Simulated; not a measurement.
# Cu2W: one candidate of a structure search, part 3 of 3

Where does this trial cell of Cu2W go when cell and atoms are let free?

DFT PBE, scalar-relativistic, plane waves, PAW. The steps go on from the part before.

## 4. Coarse relaxation, continued

The end of the coarse run is made exact in the group found at a tolerance of 0.06 Å and reduced to its primitive cell.

input.yaml reads:

```yaml
crystal:
  lattice:
    - [4.1469993048, 0.0, 0.0]
    - [-2.0734996524, 3.5914067475, 0.0]
    - [0.0, 0.0, 2.6864255515]
  atoms:
    - { symbol: Cu, position: [0.3333333333, 0.6666666667, 0.0605606158] }
    - { symbol: Cu, position: [0.6666666667, 0.3333333333, 0.9394393842] }
    - { symbol: W, position: [0.0, 0.0, 0.5] }
basis:
  ecutwfc: 420
kpoints:
  mp_grid: { grid: [6, 6, 6] }
hamiltonian:
  xc: pbe
scf:
  occupations: { method: gaussian, width: 0.1 }
  lower_state_search: "off"
output:
  forces: true
  stress: true
  eigenvalues: true
relax:
  adjacent_minimum: "off"
  f_tol: 0.04
  max_steps: 70
  cell: { stress_tol: 0.4 }
```

Command:

```sh
$ dft run input.yaml --threads 1 --pin off --max-ram 2560MiB --backend cpu --events-out ev --progress --plain --runs-dir out
```

The log of the run, cut to the lines that bear on the results:

```text
[...]
relax step   6: F+E_penalty+E_count = -23634.15141391 eV  Δ(F+E_penalty+E_count) = +2.361e-4 eV  max|allowed force component| = 9.691e-3 eV/Å  Δτ_max = 0.0000 Å  P = +0.164 GPa  Ω = 39.602 Å³  stress off target by 3.40e-1 GPa  SCF on the basis re-selected at this cell (its energy is not [...]
SCF converged after 6 iterations
Free energy (F): -23634.151414 eV
[...]
E sigma→0 (E₀):  -23634.146398 eV
[...]
  cell:  # Å, volume = 39.6015 Å³
    - [4.235800134797965, 0.0, 0.0]
    - [-2.1179000673989825, 3.668310522088587, -4.314256979549802e-33]
    - [0.0, -3.2271282537895206e-33, 2.5486513752835127]
  atoms:
    - { symbol: Cu, position: [0.3333333333333333, 0.6666666666666666, 0.007325193974040357] }
    - { symbol: Cu, position: [0.6666666666666666, 0.3333333333333333, 0.9926748060259598] }
    - { symbol: W, position: [8.86504452827045e-36, 5.9584511332218276e-36, 0.5] }
```

It took 28 s on 1 thread of Arm Neoverse N1, shared host; peak memory 0.35 GiB.

## 5. Full relaxation

The end of the coarse run is made exact in the group found at a tolerance of 0.06 Å and reduced to its primitive cell.

input.yaml reads:

```yaml
crystal:
  lattice:
    - [4.2358001348, 0.0, 0.0]
    - [-2.1179000674, 3.6683105221, 0.0]
    - [0.0, 0.0, 2.5486513753]
  atoms:
    - { symbol: Cu, position: [0.3333333333, 0.6666666667, 0.0] }
    - { symbol: Cu, position: [0.6666666667, 0.3333333333, 0.0] }
    - { symbol: W, position: [0.0, 0.0, 0.5] }
basis:
  ecutwfc: 420
kpoints:
  mp_grid: { grid: [12, 12, 18] }
hamiltonian:
  xc: pbe
scf:
  occupations: { method: gaussian, width: 0.1 }
output:
  forces: true
  stress: true
  eigenvalues: true
  write_density: true
  write_potential: true
  elf: true
  volumetric_format: npy
relax:
  adjacent_minimum: "off"
  f_tol: 0.01
  max_steps: 80
  cell: { stress_tol: 0.05 }
```

Command:

```sh
$ dft run input.yaml --threads 1 --pin off --max-ram 2560MiB --backend cpu --events-out ev --progress --plain --runs-dir out
```

The log of the run:

```text
Warning: RAYON_NUM_THREADS=1 ignored (pool sized by the plan → 1); use --threads N
[... 9 set-up lines as earlier in the session ...]
Crystal: 3 atoms, lattice volume = 39.602 Å³
Basis set: ecut = 420 eV, 759 PW (Γ), exchange–correlation on 60×60×36 points (8 copies of the dense FFT grid, shifted against one another)
Bands: 32, of which v1, the nominal top of the filled ones, is band 26 counted from 1 (25 counted from 0)
Symmetry: 24 space group operations
Space group: P6/mmm (ITA 191), of the structure as read, at distance tolerance 3.4e-5 Å
k-points: 190 of 2592
[... 8 set-up lines as earlier in the session ...]
SCF iter   1: F=—  HF=-23634.064388 eV  |F-HF|=—  |Δ(HF+E_count)|=         —  Δρ=5.40e-3  dr2=8.35e-3  ethr=1.77e-3  ⟨swp⟩=5.2  Hψ=20653  notcnv=0
preconditioner: auto → none  [metal: Δε(μ)=0.007 eV  Ē_g=7.900 eV  σ=0.100 eV  W_gap=0.04  n_scr=8 (ndim 8)  ℏωp=31.2 eV  f_vac=0.000  D(μ)=3.14/eV (n_scr^D=32)  sad-step TF]
SCF iter   2: F=—  HF=-23634.064036 eV  |F-HF|=—  |Δ(HF+E_count)|=   3.52e-4  Δρ=2.61e-3  dr2=2.23e-3  ethr=1.61e-5  ⟨swp⟩=2.0  Hψ=10717  notcnv=0
SCF iter   3: F=—  HF=-23634.063588 eV  |F-HF|=—  |Δ(HF+E_count)|=   4.47e-4  Δρ=7.14e-4  dr2=1.12e-4  ethr=4.28e-6  ⟨swp⟩=2.0  Hψ=9049  notcnv=0
SCF iter   4: F=—  HF=-23634.063558 eV  |F-HF|=—  |Δ(HF+E_count)|=   3.02e-5  Δρ=2.95e-4  dr2=1.85e-5  ethr=2.15e-7  ⟨swp⟩=2.0  Hψ=10194  notcnv=0
SCF iter   5: F=—  HF=-23634.063556 eV  |F-HF|=—  |Δ(HF+E_count)|=   1.68e-6  Δρ=5.79e-5  dr2=6.18e-7  ethr=3.56e-8  ⟨swp⟩=2.7  Hψ=8247  notcnv=0
SCF iter   6: F=-23634.063557 eV  HF=-23634.063557 eV  |F-HF|=1.16e-9  |Δ(HF+E_count)|=   1.87e-7  Δρ=5.72e-6  dr2=7.29e-9  ethr=1.92e-10  ⟨swp⟩=10.5  Hψ=40848  notcnv=0
SCF 1 converged in 6 iterations: F = -23634.063557 eV  dr2 = 7.29e-9
relax step   1: F+E_penalty+E_count = -23634.06355667 eV  Δ(F+E_penalty+E_count) = +0.000e0 eV  max|allowed force component| = 4.395e-17 eV/Å  Δτ_max = 0.0000 Å  P = +1.024 GPa  Ω = 39.602 Å³  (6 SCF iters, dr2 threshold 1.00e-7 eV, accepted)
Crystal: 3 atoms, lattice volume = 39.826 Å³
Basis set: ecut = 420 eV, 783 PW (Γ), exchange–correlation on 60×60×36 points (8 copies of the dense FFT grid, shifted against one another)
[... 2 set-up lines as earlier in the session ...]
iter 1 solved again at ethr=5.97e-6 eV; its pass at ethr=3.10e-3 eV (dr2=3.10e-3 eV) is discarded
SCF iter   1: F=—  HF=-23634.068046 eV  |F-HF|=—  |Δ(HF+E_count)|=         —  Δρ=2.73e-3  dr2=2.94e-3  ethr=5.97e-6  ⟨swp⟩=1.7  Hψ=27213  notcnv=0
preconditioner: auto → none  [metal: Δε(μ)=0.010 eV  Ē_g=7.866 eV  σ=0.100 eV  W_gap=0.05  n_scr=8 (ndim 8)  ℏωp=31.1 eV  f_vac=0.000  D(μ)=3.09/eV (n_scr^D=32)]
SCF iter   2: F=—  HF=-23634.067677 eV  |F-HF|=—  |Δ(HF+E_count)|=   3.69e-4  Δρ=5.27e-4  dr2=1.68e-4  ethr=5.65e-6  ⟨swp⟩=1.3  Hψ=6200  notcnv=0
SCF iter   3: F=—  HF=-23634.067622 eV  |F-HF|=—  |Δ(HF+E_count)|=   5.46e-5  Δρ=3.94e-4  dr2=4.81e-5  ethr=3.23e-7  ⟨swp⟩=2.0  Hψ=8630  notcnv=0
SCF iter   4: F=—  HF=-23634.067616 eV  |F-HF|=—  |Δ(HF+E_count)|=   6.34e-6  Δρ=5.85e-5  dr2=3.40e-7  ethr=9.25e-8  ⟨swp⟩=2.5  Hψ=8523  notcnv=0
iter 5 did not close the SCF: its close was put off for the readings that it lacked (scf_convergence_deferred on its scf_iter line)
SCF iter   5: F=-23634.067616 eV  HF=-23634.067616 eV  |F-HF|=2.14e-8  |Δ(HF+E_count)|=   2.70e-7  Δρ=1.23e-5  dr2=4.15e-8  ethr=6.55e-10  ⟨swp⟩=2.4  Hψ=9423  notcnv=0
SCF iter   6: F=-23634.067616 eV  HF=-23634.067616 eV  |F-HF|=2.55e-10  |Δ(HF+E_count)|=  2.95e-10  Δρ=1.70e-6  dr2=5.50e-10  ethr=7.97e-11  ⟨swp⟩=5.6  Hψ=36203  notcnv=0
SCF 2 converged in 6 iterations: F = -23634.067616 eV  dr2 = 5.50e-10
relax step   2: F+E_penalty+E_count = -23634.06761617 eV  Δ(F+E_penalty+E_count) = -4.060e-3 eV  max|allowed force component| = 5.474e-17 eV/Å  Δτ_max = 0.0000 Å  P = -0.254 GPa  Ω = 39.826 Å³  energy of the carried Pulay correction = -1.205e-4 eV  (6 SCF iters, dr2 threshold 3.00e-7 eV, accepted)
Crystal: 3 atoms, lattice volume = 39.781 Å³
iter 1 solved again at ethr=7.92e-7 eV; its pass at ethr=3.10e-3 eV (dr2=4.12e-4 eV) is discarded
SCF iter   1: F=—  HF=-23634.068841 eV  |F-HF|=—  |Δ(HF+E_count)|=         —  Δρ=1.10e-3  dr2=2.72e-4  ethr=7.92e-7  ⟨swp⟩=2.8  Hψ=27209  notcnv=0
preconditioner: auto → none  [metal: Δε(μ)=0.005 eV  Ē_g=7.856 eV  σ=0.100 eV  W_gap=0.03  n_scr=8 (ndim 8)  ℏωp=31.2 eV  f_vac=0.000  D(μ)=3.01/eV (n_scr^D=32)]
SCF iter   2: F=—  HF=-23634.068766 eV  |F-HF|=—  |Δ(HF+E_count)|=   7.53e-5  Δρ=2.76e-4  dr2=1.33e-5  ethr=5.24e-7  ⟨swp⟩=2.1  Hψ=8595  notcnv=0
SCF iter   3: F=—  HF=-23634.068763 eV  |F-HF|=—  |Δ(HF+E_count)|=   3.15e-6  Δρ=1.33e-4  dr2=3.17e-6  ethr=2.56e-8  ⟨swp⟩=2.2  Hψ=9566  notcnv=0
SCF iter   4: F=—  HF=-23634.068762 eV  |F-HF|=—  |Δ(HF+E_count)|=   2.96e-7  Δρ=4.36e-5  dr2=4.37e-7  ethr=6.10e-9  ⟨swp⟩=2.2  Hψ=8649  notcnv=0
iter 5 did not close the SCF: its close was put off for the readings that it lacked (scf_convergence_deferred on its scf_iter line)
SCF iter   5: F=-23634.068762 eV  HF=-23634.068762 eV  |F-HF|=1.89e-9  |Δ(HF+E_count)|=   1.04e-7  Δρ=7.03e-6  dr2=8.63e-9  ethr=8.40e-10  ⟨swp⟩=2.0  Hψ=8214  notcnv=0
SCF iter   6: F=-23634.068762 eV  HF=-23634.068762 eV  |F-HF|=1.46e-10  |Δ(HF+E_count)|=   1.53e-9  Δρ=8.84e-7  dr2=1.45e-10  ethr=1.66e-11  ⟨swp⟩=5.3  Hψ=35359  notcnv=0
SCF 3 converged in 6 iterations: F = -23634.068762 eV  dr2 = 1.45e-10
relax step   3: F+E_penalty+E_count = -23634.06876230 eV  Δ(F+E_penalty+E_count) = -1.146e-3 eV  max|allowed force component| = 1.850e-17 eV/Å  Δτ_max = 0.0000 Å  P = -0.128 GPa  Ω = 39.781 Å³  energy of the carried Pulay correction = -8.923e-5 eV  (6 SCF iters, dr2 threshold 3.00e-7 eV, accepted)
Crystal: 3 atoms, lattice volume = 39.751 Å³
iter 1 solved again at ethr=9.84e-8 eV; its pass at ethr=3.10e-3 eV (dr2=5.12e-5 eV) is discarded
SCF iter   1: F=—  HF=-23634.068826 eV  |F-HF|=—  |Δ(HF+E_count)|=         —  Δρ=4.06e-4  dr2=4.78e-5  ethr=9.84e-8  ⟨swp⟩=2.0  Hψ=25927  notcnv=0
preconditioner: auto → none  [metal: Δε(μ)=0.001 eV  Ē_g=7.866 eV  σ=0.100 eV  W_gap=0.01  n_scr=8 (ndim 8)  ℏωp=31.2 eV  f_vac=0.000  D(μ)=3.00/eV (n_scr^D=32)]
SCF iter   2: F=—  HF=-23634.068809 eV  |F-HF|=—  |Δ(HF+E_count)|=   1.67e-5  Δρ=4.79e-5  dr2=4.70e-7  ethr=9.19e-8  ⟨swp⟩=2.1  Hψ=7653  notcnv=0
SCF iter   3: F=—  HF=-23634.068809 eV  |F-HF|=—  |Δ(HF+E_count)|=   4.86e-7  Δρ=3.94e-5  dr2=3.96e-7  ethr=9.04e-10  ⟨swp⟩=2.0  Hψ=11049  notcnv=0
iter 4 did not close the SCF: its close was put off for the readings that it lacked (scf_convergence_deferred on its scf_iter line)
SCF iter   4: F=-23634.068809 eV  HF=-23634.068809 eV  |F-HF|=2.03e-9  |Δ(HF+E_count)|=   5.70e-8  Δρ=6.23e-6  dr2=6.63e-9  ethr=7.62e-10  ⟨swp⟩=2.3  Hψ=7434  notcnv=0
iter 5 did not close the SCF: its close was put off for the readings that it lacked (scf_convergence_deferred on its scf_iter line)
SCF iter   5: F=-23634.068809 eV  HF=-23634.068809 eV  |F-HF|=1.38e-10  |Δ(HF+E_count)|=   1.00e-9  Δρ=2.14e-6  dr2=8.29e-10  ethr=1.27e-11  ⟨swp⟩=2.0  Hψ=8287  notcnv=0
SCF iter   6: F=-23634.068809 eV  HF=-23634.068809 eV  |F-HF|=3.64e-11  |Δ(HF+E_count)|=  4.07e-10  Δρ=2.57e-7  dr2=1.48e-11  ethr=1.59e-12  ⟨swp⟩=4.9  Hψ=31107  notcnv=0
SCF 4 converged in 6 iterations: F = -23634.068809 eV  dr2 = 1.48e-11
relax step   4: F+E_penalty+E_count = -23634.06880874 eV  Δ(F+E_penalty+E_count) = -4.644e-5 eV  max|allowed force component| = 4.240e-17 eV/Å  Δτ_max = 0.0000 Å  P = +0.005 GPa  Ω = 39.751 Å³  energy of the carried Pulay correction = -7.190e-5 eV  (6 SCF iters, dr2 threshold 9.47e-8 eV, accepted)
Initial wavefunctions: pseudopotential atomic-orbital guess (no wavefunctions were taken with the density)
iter 1 solved again at ethr=1.37e-8 eV; its pass at ethr=3.10e-3 eV (dr2=7.12e-6 eV) is discarded
SCF iter   1: F=—  HF=-23634.068792 eV  |F-HF|=—  |Δ(HF+E_count)|=         —  Δρ=3.11e-4  dr2=8.35e-7  ethr=1.37e-8  ⟨swp⟩=3.6  Hψ=38764  notcnv=0
preconditioner: auto → none  [metal: Δε(μ)=0.001 eV  Ē_g=7.867 eV  σ=0.100 eV  W_gap=0.01  n_scr=8 (ndim 8)  ℏωp=31.2 eV  f_vac=0.000  D(μ)=3.00/eV (n_scr^D=32)]
SCF iter   2: F=—  HF=-23634.068846 eV  |F-HF|=—  |Δ(HF+E_count)|=   5.40e-5  Δρ=1.55e-4  dr2=2.07e-7  ethr=1.61e-9  ⟨swp⟩=1.0  Hψ=6081  notcnv=0
SCF iter   3: F=—  HF=-23634.068867 eV  |F-HF|=—  |Δ(HF+E_count)|=   2.04e-5  Δρ=1.46e-6  dr2=5.43e-10  ethr=3.99e-10  ⟨swp⟩=1.0  Hψ=6082  notcnv=0
SCF iter   4: F=—  HF=-23634.068867 eV  |F-HF|=—  |Δ(HF+E_count)|=  3.17e-10  Δρ=5.03e-7  dr2=4.00e-11  ethr=1.04e-12  ⟨swp⟩=2.2  Hψ=11283  notcnv=0
iter 5 did not close the SCF: its close was put off for the readings that it lacked (scf_convergence_deferred on its scf_iter line)
SCF iter   5: F=-23634.068867 eV  HF=-23634.068867 eV  |F-HF|=0.00e0  |Δ(HF+E_count)|=  7.28e-12  Δρ=1.32e-7  dr2=3.93e-12  ethr=1.00e-12  ⟨swp⟩=1.0  Hψ=6080  notcnv=0
iter 6 did not close the SCF: its close was put off for the readings that it lacked (scf_convergence_deferred on its scf_iter line)
SCF iter   6: F=-23634.068867 eV  HF=-23634.068867 eV  |F-HF|=3.64e-12  |Δ(HF+E_count)|=  3.64e-12  Δρ=3.18e-8  dr2=2.71e-13  ethr=1.00e-12  ⟨swp⟩=1.0  Hψ=6080  notcnv=0
iter 7 did not close the SCF: its close was put off for the readings that it lacked (scf_convergence_deferred on its scf_iter line)
SCF iter   7: F=-23634.068867 eV  HF=-23634.068867 eV  |F-HF|=7.28e-12  |Δ(HF+E_count)|=  3.64e-12  Δρ=6.58e-9  dr2=9.98e-15  ethr=1.00e-12  ⟨swp⟩=1.0  Hψ=6080  notcnv=0
iter 8 did not close the SCF: its close was put off for the readings that it lacked (scf_convergence_deferred on its scf_iter line)
SCF iter   8: F=-23634.068867 eV  HF=-23634.068867 eV  |F-HF|=3.64e-12  |Δ(HF+E_count)|=  3.64e-12  Δρ=1.80e-9  dr2=7.08e-16  ethr=1.00e-12  ⟨swp⟩=1.0  Hψ=6080  notcnv=0
SCF iter   9: F=-23634.068867 eV  HF=-23634.068867 eV  |F-HF|=0.00e0  |Δ(HF+E_count)|=  1.09e-11  Δρ=2.18e-10  dr2=6.30e-18  ethr=1.00e-12  ⟨swp⟩=2.2  Hψ=16468  notcnv=0
SCF 5 converged in 9 iterations: F = -23634.068867 eV  dr2 = 6.30e-18
relax step   5: F+E_penalty+E_count = -23634.06886656 eV  Δ(F+E_penalty+E_count) = -5.782e-5 eV  max|allowed force component| = 4.549e-17 eV/Å  Δτ_max = 0.0000 Å  P = +0.003 GPa  Ω = 39.751 Å³  stress off target by 6.14e-3 GPa  SCF on the basis re-selected at this cell (its energy is not comparable with the rows above)  (9 SCF iters)
basis re-selected at this cell: Δ(F+E_penalty+E_count) = -5.782e-5 eV, ΔP = -0.002 GPa vs the last step (what re-selecting the basis moved, of the pressure what is left beyond the Pulay correction that the steps carried, after the strain that the cell walked since its last selection, with what the two solves' SCF thresholds leave and, on support functions, any second-order correction that the steps lacked; it is no measure of the basis error at this ecutwfc). This SCF's stress stands 6.14e-3 GPa from its target on what of the cell is left free (relax.cell.stress_tol is 5.00e-2 GPa) and its largest allowed force component is 4.55e-17 eV/Å (relax.f_tol is 1.00e-2 eV/Å): within both
SCF converged after 9 iterations
Free energy (F): -23634.068867 eV
Harris-Foulkes:  -23634.068867 eV  (|F-HF|=0.00e0)
Internal energy: -23634.053856 eV  (E = F + TS)
E sigma→0 (E₀):  -23634.061361 eV
Entropy (-TS):   -0.015011 eV (-5.004 meV/atom)
Fermi energy:    19.367495 eV
--- Per-component energies (eV) ---
  E_band       = -780.624403
  E_kinetic    = 1047.763253
  E_local      = -9206.625313  (includes V_loc(G=0)·N_el)
  E_nonlocal   = 770.185522
  E_hartree    = 4044.506875
  E_xc         = -446.696630
  E_vxc        = -470.879712  (∫ρ·V_xc dr)
  E_paw        = -11878.233765  (= ΣΔE_a)
  E_vpaw       = -1010.082398  (= ΣTr[D̂ρ^β])
  E_aug_tail   = 0.000494  (compensation charges beyond the density's cutoff)
  E_ewald      = -7964.954293
  E_smearing   = -0.015011  (= −TS)
  E_closure    = 0.000000  (closes the sum)
  Σ components = -23634.068867   (vs F -23634.068867, Δ=0.00e0)
--- Forces (eV/Å), atoms counted from 1 ---
  atom   1  Cu    -0.00000000    -0.00000000     0.00000000
  atom   2  Cu     0.00000000     0.00000000    -0.00000000
  atom   3  W      0.00000000    -0.00000000     0.00000000
  max |Σ_I F_I| component: 9.25e-18 eV/Å
--- Stress (GPa, compression-positive) ---
        0.006138       0.000000      -0.000000
       -0.000000       0.006138      -0.000000
       -0.000000      -0.000000      -0.002778
  P = ⅓ Tr σ = 0.0032 GPa (0.032 kbar)
--- Band table (eV; the first three rows and the last of 190) ---
  k-point 0: bands = ["-94.1100", "-94.0966", "-54.9722", "-51.5300", "-51.5300", "-51.4643", "-51.4643", "-51.3606", "-51.3485", "-19.2948", "-19.2948", "-18.3362", "9.4797", "14.0156", "15.0500", "15.0500", "15.2198", "15.2460", "15.2460", "16.0664", "16.0664", "16.3031", "16.4747", "16.4747", "16.7044", "16.7044", "22.4110", "22.4110", "23.5035", "24.2919", "24.2919", "27.8618"]
  k-point 1: bands = ["-94.1099", "-94.0965", "-54.9686", "-51.5298", "-51.5298", "-51.4641", "-51.4641", "-51.3621", "-51.3500", "-19.2896", "-19.2896", "-18.3844", "9.5696", "14.0946", "15.0238", "15.0238", "15.2234", "15.2234", "15.2714", "15.9587", "15.9587", "16.4186", "16.4548", "16.4548", "16.8860", "16.8860", "22.0007", "22.0007", "23.5336", "24.7218", "24.7218", "27.8398"]
  k-point 2: bands = ["-94.1095", "-94.0961", "-54.9583", "-51.5294", "-51.5294", "-51.4638", "-51.4638", "-51.3664", "-51.3541", "-19.2747", "-19.2747", "-18.5216", "9.8327", "14.2994", "14.9425", "14.9425", "15.1539", "15.1539", "15.4218", "15.8006", "15.8006", "16.3980", "16.3980", "16.7844", "17.2679", "17.2679", "21.2465", "21.2465", "23.6250", "25.5458", "25.5458", "27.7645"]
  k-point 189: bands = ["-94.0995", "-94.0995", "-54.8521", "-51.5321", "-51.4929", "-51.4929", "-51.4537", "-51.4036", "-51.4036", "-19.8017", "-19.1271", "-19.1271", "13.9435", "14.0839", "14.0839", "14.8648", "15.0573", "15.0573", "15.5315", "15.5315", "16.1279", "16.7779", "17.5043", "17.5043", "18.0613", "18.0613", "20.5547", "21.4460", "23.0482", "23.0482", "25.2787", "25.2787"]
--- Relaxed structure (4 steps of the walk, 4 accepted, 1 SCFs on fresh bases) ---
  F+E_penalty+E_count = -23634.06886656 eV   max|allowed force component| = 4.549e-17 eV/Å   (the final SCF, on the basis selected at the relaxed cell)
  cell:  # Å, volume = 39.7514 Å³
    - [4.217493337403221, 0.0, 0.0]
    - [-2.1087466687016105, 3.652456370482805, 0.0]
    - [0.0, 0.0, 2.5805561664329613]
  atoms:
    - { symbol: Cu, position: [0.3333333333333333, 0.6666666666666666, 0.0] }
    - { symbol: Cu, position: [0.6666666666666666, 0.3333333333333333, 0.0] }
    - { symbol: W, position: [-3.207298738152148e-35, -3.6459600195051822e-37, 0.5] }
```

It took 2 min on 1 thread of Arm Neoverse N1, shared host; peak memory 0.47 GiB.

Relaxation path:

```
step  E - E(step 1) (eV/cell)  largest force component (eV/Å)  pressure (GPa)  volume (Å³)
   1                   0.0000                          0.0000            1.02        39.60
   2                  -0.0041                          0.0000           -0.25        39.83
   3                  -0.0052                          0.0000           -0.13        39.78
   4                  -0.0053                          0.0000            0.01        39.75
   5                  -0.0053                          0.0000            0.00        39.75
```

Step 1 is the start. Step 5 repeats the geometry before it on a plane-wave basis chosen anew for that cell, so its energy need not be comparable with the rows above.

|  | before | after | change |
| --- | --- | --- | --- |
| a (Å) | 4.236 | 4.217 | -0.4 % |
| b (Å) | 4.236 | 4.217 | -0.4 % |
| c (Å) | 2.549 | 2.581 | +1.3 % |
| volume (Å³/atom) | 13.20 | 13.25 | +0.4 % |
| shortest distance (Å) | 2.446 | 2.435 | -0.4 % |
| space group (0.01 Å) | P6/mmm | P6/mmm | same |

The run keeps the 24 symmetry operations of the start, so it could not have lowered the symmetry.

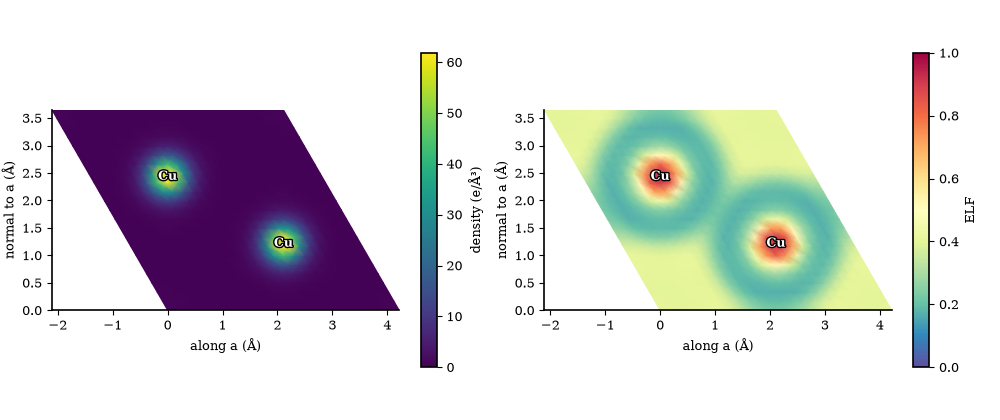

Density (left) and ELF (right) in a lattice plane of the grid's cell (edges 4.22 and 4.22 Å, at 0.000 of the third edge), which holds Cu. Only atoms in the plane are labelled. Both are smooth fields of the valence electrons: close to the nuclei they are not physical.

## 6. A run with other settings

input.yaml reads:

```yaml
crystal:
  lattice:
    - [4.2174933374, 0.0, 0.0]
    - [-2.1087466687, 3.6524563705, 0.0]
    - [0.0, 0.0, 2.5805561664]
  atoms:
    - { symbol: Cu, position: [0.3333333333, 0.6666666667, 0.0] }
    - { symbol: Cu, position: [0.6666666667, 0.3333333333, 0.0] }
    - { symbol: W, position: [0.0, 0.0, 0.5] }
basis:
  ecutwfc: 420
  ecutrho_ratio: 0
kpoints:
  mp_grid: { grid: [12, 12, 18] }
hamiltonian:
  xc: pbe
scf:
  occupations: { method: gaussian, width: 0.1 }
  max_iter: 50
output:
  forces: true
  eigenvalues: true
  stress: true
```

Command:

```sh
$ dft run input.yaml --threads 1 --pin off --max-ram 2560MiB --backend cpu --events-out ev --progress --plain --runs-dir out
```

The log of the run:

```text
Error: invalid value for `basis.ecutrho_ratio`: must be in [1, 1024]; got 0
```

Run time: 0.1 s. Hardware: 1 thread of Arm Neoverse N1, shared host; peak memory 0.073 GiB.

## 7. Diagnosis

The run ended at the input check. Its message: «invalid value for `basis.ecutrho_ratio`: must be in [1, 1024]; got 0»

In the input, basis.ecutrho_ratio is 0. The program checks this value's range before starting, and it fails the check.

What to do: delete basis.ecutrho_ratio (the default then holds).

## 8. What came out

The summary covers parts 1 to 3. Changes of volume or cell count from the first structure of part 1.

```
                              quantity                                                                       value
symmetry at the end (tolerance 0.05 Å)                                                space group P6/mmm (No. 191)
                     conventional cell  a = 4.217 Å, b = 4.217 Å, c = 2.581 Å, α = 90.00°, β = 90.00°, γ = 120.00°
                                volume                                                               13.25 Å³/atom
              energy over the elements                                                               +0.37 eV/atom
                       gap on the mesh                                                                none (metal)
```

The symmetry goes from space group P-3m1 (No. 164) to space group P6/mmm (No. 191), and the volume per atom shrinks by 12.3 % from the first guess. With a positive formation energy it can't be a ground state. No finished test with a distortion of lower symmetry is shown, so the end may be a saddle point. The runs treat W without spin-orbit coupling.
